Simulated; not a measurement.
## Electronic structure of C$_{2}$H$_{5}$ClGa (SMILES [CH2][Ga]([CH3])[Cl]) (doublet) in real space

Input

```
crystal:
  periodic: [false, false, false]
  atoms:
    - {symbol: C, position_ang: [-1.109938, 1.350917, -0.903561]}
    - {symbol: Ga, position_ang: [-0.475989, -0.181541, 0.074318]}
    - {symbol: C, position_ang: [1.332323, -0.751660, 0.534596]}
    - {symbol: Cl, position_ang: [-2.070528, -1.470935, 0.773541]}
    - {symbol: H, position_ang: [-0.452920, 2.105217, -1.328023]}
    - {symbol: H, position_ang: [-2.167951, 1.526778, -1.073599]}
    - {symbol: H, position_ang: [1.492292, -1.776287, 0.193551]}
    - {symbol: H, position_ang: [2.089891, -0.104343, 0.091779]}
    - {symbol: H, position_ang: [1.451322, -0.744346, 1.620300]}
basis:
  gaussian: {orbitals: def2-TZVPP}
magnetization: {spin_polarized: true, initial_magnetization: 1}
hamiltonian: {xc: pbe0, dispersion: d4}
output: {orbitals: {seedname: orbitals}}
```

Command:

```sh
dft run in.yaml --threads 4 --pin off --events-out ev --progress --plain --max-ram 10444MiB
```

Geometry: PBE0-D4/def2-TZVP.

These are results of UKS PBE0-D4/def2-TZVPP, not measurements.

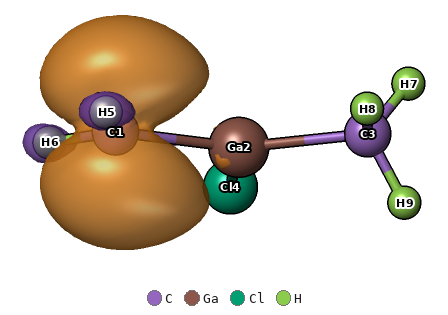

Figure 1. Isosurfaces of the spin density at +0.02 (orange) and −0.02 e/Å³ (purple), seen from one side.

Which atoms carry the spin?

The unpaired spin (1 electron) lies mostly on C1 (about 0.8) and Ga2 (about 0.1), in electrons by Hirshfeld's partition.

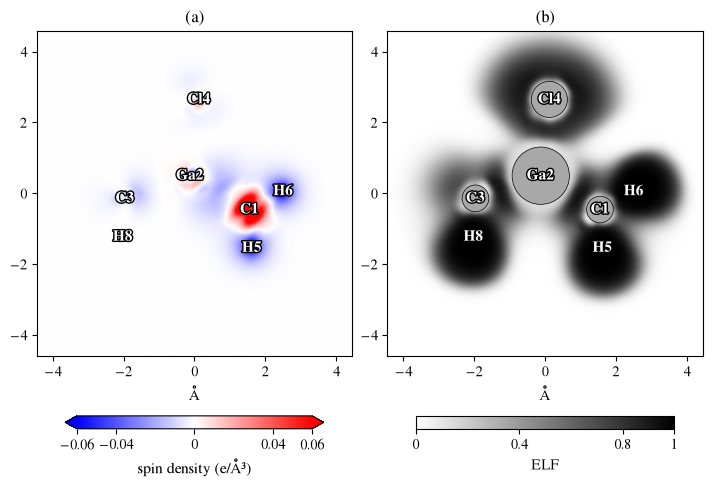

Figure 2. (a) spin density (α minus β); (b) electron localisation function on the plane of atoms H5, C1 and H6. Grey discs cover the atomic cores in the ELF map.

Interpret the plot.

- Atoms in the plane: C, Ga, Cl and H.
- C–Ga (1.93 Å): the ELF peaks at about 0.90 in the valence shell of C, 0.7 Å from its nucleus, and is about 0.50 at the midpoint.
- Ga–Cl (2.17 Å): the ELF peaks at about 0.85 in the valence shell of Cl, 0.8 Å from its nucleus, and is about 0.60 at the midpoint.
- C–H (1.09 Å): the ELF climbs to about 1 towards the hydrogen, as it does in any bond to H (an ordinary covalent bond to hydrogen).
- The ELF also peaks beside Cl4, away from the bonds: non-bonding electrons, paired or unpaired.

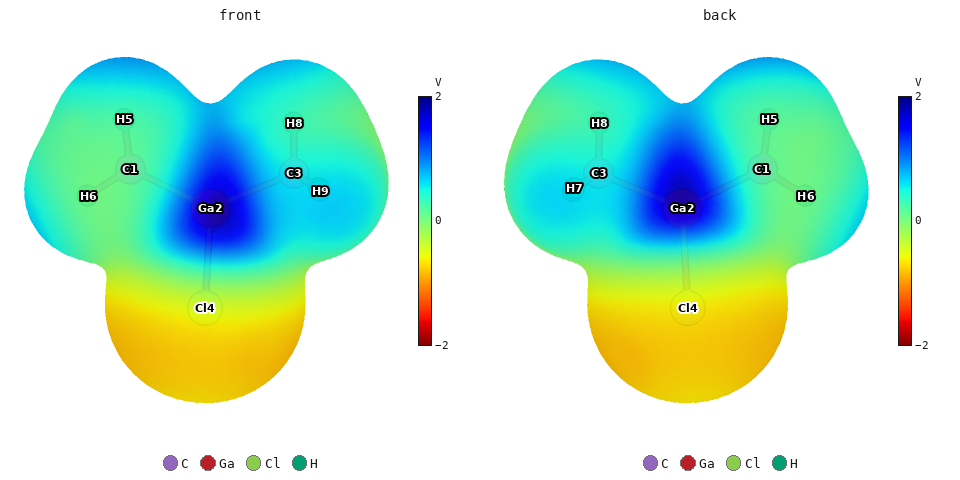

Figure 3. The electrostatic potential painted on the density surface at 0.001 e/bohr³, seen from the front and from behind; the colour scale runs from red (negative) to blue (positive).

Which sites attract a positive test charge, and which a negative one?

A positive charge is drawn to the negative regions and a negative charge to the positive ones. The most negative region (about −0.8 V, or −18 kcal/mol for a unit charge) lies over Cl4, the most positive (about +1.8 V, or +42 kcal/mol for a unit charge) over Ga2.

Time and hardware: the PBE0-D4/def2-TZVPP single point behind this (9 atoms in its input) needed 2.5 s of wall time on 4 threads of Intel Xeon 6975P-C. The host was shared with other jobs. The program was a development build.
